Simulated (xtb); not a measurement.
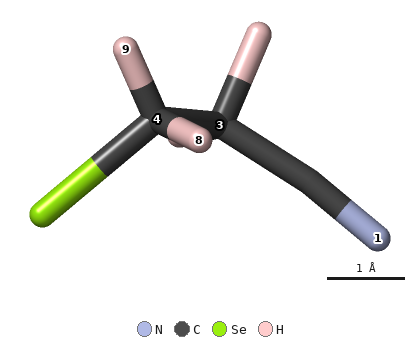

**Figure 1.** The structure as given in the input (stick view, seen at a tilt; atoms are numbered from 1 in the order of the input).

**Geometry relaxation, with input and output: C₃H₄NSe (charge −1) (part 1 of 3)**

The run: geometry relaxation of C₃H₄NSe, charge −1. Method and program: GFN2-xTB (xtb 6.7.1).

**Input file (input.xyz)**
```
9

N      0.84530    -1.46826    -1.99379
C      0.77614    -0.79876    -1.03987
C      0.62504     0.11958    -0.01447
C     -0.74986     0.21950     0.56590
Se    -1.63325     1.80229    -0.17080
H      1.29676    -0.47336     0.90938
H      1.06784     0.99858    -0.13794
H     -1.33596    -0.62815     0.30890
H     -0.82834     0.28517     1.58527
```

Hardware: 1 thread of Intel Xeon @ 2.50GHz (Skylake/Cascade Lake), 189 GiB of memory available, shared host.

Launched with:
```bash
xtb input.xyz --gfn 2 --chrg -1 --opt loose > run.log
```

**The program's output**
```
* xtb version 6.7.1
   ID    Z sym.   atoms
    1    7 N      1
    2    6 C      2-4
    3   34 Se     5
    4    1 H      6-9

           -------------------------------------------------
          |                Calculation Setup                |
           -------------------------------------------------

          program call               : xtb input.xyz --gfn 2 --chrg -1 --opt loose
          coordinate file            : input.xyz
          omp threads                :                     1

           -------------------------------------------------
          |                 G F N 2 - x T B                 |
           -------------------------------------------------

      * Hamiltonian:
        H0-scaling (s, p, d)           1.850000    2.230000    2.230000
        zeta-weighting                 0.500000
      * Dispersion:
        s8                             2.700000
        a1                             0.520000
        a2                             5.000000
        s9                             5.000000
      * Repulsion:
        kExp                           1.500000    1.000000
        rExp                           1.000000
      * Coulomb:
        alpha                          2.000000
        third order                    shell-resolved
        anisotropic                    true
        a3                             3.000000
        a5                             4.000000
        cn-shift                       1.200000
        cn-exp                         4.000000
        max-rad                        5.000000

          ...................................................
          :                      SETUP                      :
          :.................................................:
          :  # basis functions                  30          :
          :  # atomic orbitals                  29          :
          :  # shells                           15          :
          :  # electrons                        28          :
          :  max. iterations                   250          :
          :  Hamiltonian                  GFN2-xTB          :
          :  restarted?                      false          :
          :  GBSA solvation                  false          :
          :  PC potential                    false          :
          :  electronic temp.          300.0000000     K    :
          :  accuracy                    1.0000000          :
          :  -> integral cutoff          0.2500000E+02      :
          :  -> integral neglect         0.1000000E-07      :
          :  -> SCF convergence          0.1000000E-05 Eh   :
          :  -> wf. convergence          0.1000000E-03 e    :
          :  Broyden damping             0.4000000          :
          :  net charge                         -1          :
          :  unpaired electrons                  0          :
          ...................................................

 iter      E             dE          RMSdq      gap      omega  full diag
   1    -14.9071850 -0.149072E+02  0.708E+00    4.89       0.0  T
   2    -14.9599795 -0.527945E-01  0.588E+00    4.48       1.0  T
   3    -14.9670836 -0.710411E-02  0.328E+00    3.59       1.0  T
   4    -14.9675814 -0.497775E-03  0.562E-01    2.50       1.0  T
   5    -14.9676904 -0.109040E-03  0.374E-01    2.67       1.0  T
   6    -14.9682549 -0.564498E-03  0.156E-01    2.71       1.0  T
   7    -14.9682868 -0.319150E-04  0.678E-02    2.72       1.0  T
   8    -14.9682899 -0.306138E-05  0.289E-02    2.72       1.2  T
   9    -14.9682911 -0.124147E-05  0.164E-02    2.72       2.0  T
  10    -14.9682913 -0.135048E-06  0.208E-03    2.72      16.0  T
  11    -14.9682913 -0.157224E-08  0.623E-04    2.72      53.5  T
  12    -14.9682913 -0.158650E-08  0.309E-04    2.72     108.0  T

   *** convergence criteria satisfied after 12 iterations ***

         #    Occupation            Energy/Eh            Energy/eV
      -------------------------------------------------------------
         1        2.0000           -0.5324714             -14.4893
       ...           ...                  ...                  ...
         8        2.0000           -0.3428459              -9.3293
         9        2.0000           -0.3353715              -9.1259
        10        2.0000           -0.3331029              -9.0642
        11        2.0000           -0.3029433              -8.2435
        12        2.0000           -0.2818124              -7.6685
        13        2.0000           -0.1973571              -5.3704
        14        2.0000           -0.1944668              -5.2917 (HOMO)
        15                         -0.0944988              -2.5714 (LUMO)
        16                         -0.0904394              -2.4610
        17                         -0.0206003              -0.5606
        18                          0.0811064               2.2070
        19                          0.1896156               5.1597
       ...                                ...                  ...
        29                          1.2097091              32.9179
      -------------------------------------------------------------
                  HL-Gap            0.0999680 Eh            2.7203 eV
             Fermi-level           -0.1444828 Eh           -3.9316 eV

 SCC (total)                   0 d,  0 h,  0 min,  0.013 sec
 SCC setup                      ...        0 min,  0.000 sec (  1.109%)
 Dispersion                     ...        0 min,  0.000 sec (  0.591%)
 classical contributions        ...        0 min,  0.000 sec (  0.195%)
 integral evaluation            ...        0 min,  0.002 sec ( 14.982%)
 iterations                     ...        0 min,  0.007 sec ( 52.503%)
 molecular gradient             ...        0 min,  0.004 sec ( 28.366%)
 printout                       ...        0 min,  0.000 sec (  2.071%)

         :::::::::::::::::::::::::::::::::::::::::::::::::::::
         ::                     SUMMARY                     ::
         :::::::::::::::::::::::::::::::::::::::::::::::::::::
         :: total energy             -14.737471847814 Eh    ::
         :: gradient norm              0.197059324576 Eh/a0 ::
         :: HOMO-LUMO gap              2.720267004557 eV    ::
         ::.................................................::
         :: SCC energy               -14.968288327520 Eh    ::
         :: -> isotropic ES            0.112774395212 Eh    ::
         :: -> anisotropic ES          0.002736607369 Eh    ::
         :: -> anisotropic XC          0.019775046943 Eh    ::
         :: -> dispersion             -0.005953364241 Eh    ::
         :: repulsion energy           0.230816479706 Eh    ::
         :: add. restraining           0.000000000000 Eh    ::
         :: total charge              -1.000000000000 e     ::
         :::::::::::::::::::::::::::::::::::::::::::::::::::::

      -----------------------------------------------------------
     |                   =====================                   |
     |                        A N C O P T                        |
     |                   =====================                   |
     |               Approximate Normal Coordinate               |
     |                Rational Function Optimizer                |
      -----------------------------------------------------------
      -----------------------------------------------------------
     |                   =====================                   |
     |                        A N C O P T                        |
     |                   =====================                   |
     |               Approximate Normal Coordinate               |
     |                Rational Function Optimizer                |
      -----------------------------------------------------------

          ...................................................
          :                      SETUP                      :
          :.................................................:
          :   optimization level             loose          :
          :   max. optcycles                   200          :
          :   ANC micro-cycles                  20          :
          :   degrees of freedom                21          :
          :.................................................:
          :   RF solver                   davidson          :
          :   write xtbopt.log                true          :
          :   linear?                        false          :
          :   energy convergence         0.5000000E-04 Eh   :
          :   grad. convergence          0.4000000E-02 Eh/α :
          :   maxmium RF displ.          1.0000000          :
          :   Hlow (freq-cutoff)         0.1000000E-01      :
          :   Hmax (freq-cutoff)         5.0000000          :
          :   S6 in model hess.         20.0000000          :
          ...................................................

generating ANC from exact Hessian ...
Using Lindh-Hessian (1995)
 Shifting diagonal of input Hessian by    5.1537447000431840E-003
 Lowest  eigenvalues of input Hessian
    0.000000    0.000000    0.000000    0.000000    0.000000    0.000000
    0.010000    0.012865    0.019635    0.032997    0.047516    0.056129
    0.059263    0.093806    0.104662    0.134071    0.143617    0.224621
 Highest eigenvalues
    0.809013    0.968898    1.165658    1.347991    1.455951    2.564108

........................................................................
.............................. CYCLE    1 ..............................
........................................................................

 iter      E             dE          RMSdq      gap      omega  full diag
   1    -14.9682913 -0.149683E+02  0.545E-05    2.72       0.0  T
   2    -14.9682913 -0.198952E-12  0.303E-05    2.72    1100.8  T
   3    -14.9682913  0.327560E-11  0.261E-05    2.72    1276.9  T
     SCC iter.                  ...        0 min,  0.002 sec
     gradient                   ...        0 min,  0.004 sec
 * total energy  :   -14.7374718 Eh     change       -0.1290168E-09 Eh
   gradient norm :     0.1970585 Eh/α   predicted     0.0000000E+00 (-100.00%)
   displ. norm   :     0.2402731 α      lambda       -0.3668239E-01
   maximum displ.:     0.1193177 α      in ANC's #14, #16, #4, ...

........................................................................
.............................. CYCLE    2 ..............................
........................................................................

 iter      E             dE          RMSdq      gap      omega  full diag
   1    -14.9775209 -0.149775E+02  0.573E-01    3.03       0.0  T
   2    -14.9777807 -0.259788E-03  0.375E-01    2.97       1.0  T
   3    -14.9776496  0.131056E-03  0.216E-01    2.94       1.0  T
   4    -14.9778696 -0.220017E-03  0.796E-02    2.95       1.0  T
   5    -14.9779028 -0.331989E-04  0.223E-02    2.94       1.5  T
   6    -14.9779030 -0.188920E-06  0.659E-03    2.95       5.1  T
   7    -14.9779030 -0.779776E-08  0.274E-03    2.95      12.2  T
   8    -14.9779030 -0.896190E-08  0.133E-03    2.95      25.1  T
   9    -14.9779030 -0.854557E-09  0.206E-04    2.95     161.6  T
  10    -14.9779030 -0.747313E-11  0.100E-04    2.95     332.6  T
     SCC iter.                  ...        0 min,  0.005 sec
     gradient                   ...        0 min,  0.004 sec
 * total energy  :   -14.7623458 Eh     change       -0.2487395E-01 Eh
   gradient norm :     0.0735016 Eh/α   predicted    -0.1940005E-01 ( -22.01%)
   displ. norm   :     0.2307397 α      lambda       -0.1282286E-01
   maximum displ.:     0.1282368 α      in ANC's #16, #4, #14, ...

........................................................................
.............................. CYCLE    3 ..............................
........................................................................

 iter      E             dE          RMSdq      gap      omega  full diag
   1    -14.9781107 -0.149781E+02  0.486E-01    2.93       0.0  T
   2    -14.9782089 -0.982154E-04  0.288E-01    2.94       1.0  T
   3    -14.9780460  0.162874E-03  0.188E-01    2.92       1.0  T
   4    -14.9782683 -0.222299E-03  0.447E-02    2.94       1.0  T
   5    -14.9782763 -0.800176E-05  0.134E-02    2.93       2.5  T
   6    -14.9782763 -0.258373E-07  0.567E-03    2.93       5.9  T
   7    -14.9782764 -0.306748E-07  0.183E-03    2.93      18.2  T
   8    -14.9782764 -0.632673E-09  0.398E-04    2.93      83.8  T
   9    -14.9782764 -0.308287E-10  0.184E-04    2.93     181.5  T
     SCC iter.                  ...        0 min,  0.005 sec
     gradient                   ...        0 min,  0.004 sec
 * total energy  :   -14.7666610 Eh     change       -0.4315238E-02 Eh
   gradient norm :     0.0360183 Eh/α   predicted    -0.6752776E-02 (  56.49%)
   displ. norm   :     0.1202527 α      lambda       -0.2681949E-02
   maximum displ.:     0.0655662 α      in ANC's #1, #4, #14, ...

........................................................................
.............................. CYCLE    4 ..............................
........................................................................

 iter      E             dE          RMSdq      gap      omega  full diag
   1    -14.9756276 -0.149756E+02  0.288E-01    2.95       0.0  T
   2    -14.9756437 -0.161243E-04  0.163E-01    2.95       1.0  T
   3    -14.9755726  0.710919E-04  0.112E-01    2.96       1.0  T
   4    -14.9756630 -0.904100E-04  0.126E-02    2.95       2.6  T
   5    -14.9756633 -0.280544E-06  0.633E-03    2.95       5.3  T
   6    -14.9756633 -0.171663E-07  0.193E-03    2.95      17.3  T
   7    -14.9756633 -0.473488E-08  0.899E-04    2.95      37.1  T
   8    -14.9756633 -0.488352E-09  0.258E-04    2.95     129.3  T
     SCC iter.                  ...        0 min,  0.004 sec
     gradient                   ...        0 min,  0.004 sec
 * total energy  :   -14.7677310 Eh     change       -0.1070007E-02 Eh
   gradient norm :     0.0114613 Eh/α   predicted    -0.1360365E-02 (  27.14%)
   displ. norm   :     0.0866323 α      lambda       -0.3444119E-03
   maximum displ.:     0.0746898 α      in ANC's #1, #5, #2, ...

........................................................................
.............................. CYCLE    5 ..............................
........................................................................

 iter      E             dE          RMSdq      gap      omega  full diag
   1    -14.9762335 -0.149762E+02  0.279E-01    2.94       0.0  T
   2    -14.9762427 -0.924807E-05  0.156E-01    2.95       1.0  T
   3    -14.9762420  0.678683E-06  0.306E-02    2.95       1.1  T
   4    -14.9762460 -0.392605E-05  0.860E-03    2.95       3.9  T
   5    -14.9762462 -0.294352E-06  0.472E-03    2.95       7.1  T
   6    -14.9762463 -0.492248E-07  0.183E-03    2.95      18.2  T
   7    -14.9762463 -0.106769E-08  0.738E-04    2.95      45.2  T
   8    -14.9762463 -0.394472E-09  0.171E-04    2.95     195.4  T
     SCC iter.                  ...        0 min,  0.004 sec
     gradient                   ...        0 min,  0.004 sec
 * total energy  :   -14.7678322 Eh     change       -0.1011493E-03 Eh
   gradient norm :     0.0093229 Eh/α   predicted    -0.1734975E-03 (  71.53%)
   displ. norm   :     0.0818732 α      lambda       -0.3773638E-03
   maximum displ.:     0.0717784 α      in ANC's #1, #7, #16, ...

........................................................................
.............................. CYCLE    6 ..............................
........................................................................

 iter      E             dE          RMSdq      gap      omega  full diag
   1    -14.9791649 -0.149792E+02  0.215E-01    2.99       0.0  T
   2    -14.9791709 -0.599380E-05  0.123E-01    2.98       1.0  T
   3    -14.9791311  0.398086E-04  0.822E-02    2.99       1.0  T
   4    -14.9791815 -0.504113E-04  0.676E-03    2.98       4.9  T
   5    -14.9791816 -0.802852E-07  0.336E-03    2.98       9.9  T
   6    -14.9791816 -0.311960E-08  0.701E-04    2.98      47.5  T
   7    -14.9791816 -0.247534E-09  0.134E-04    2.98     248.3  T
     SCC iter.                  ...        0 min,  0.004 sec
     gradient                   ...        0 min,  0.004 sec
 * total energy  :   -14.7680124 Eh     change       -0.1801893E-03 Eh
   gradient norm :     0.0067484 Eh/α   predicted    -0.1899480E-03 (   5.42%)
   displ. norm   :     0.0343354 α      lambda       -0.9860687E-04
   maximum displ.:     0.0176659 α      in ANC's #2, #1, #4, ...

........................................................................
.............................. CYCLE    7 ..............................
........................................................................
```

Timing: the xtb run behind this (9 atoms in its input) took 0.17 s on one thread of Intel Xeon at 2.5 GHz (Skylake/Cascade Lake). The machine was shared with other jobs.
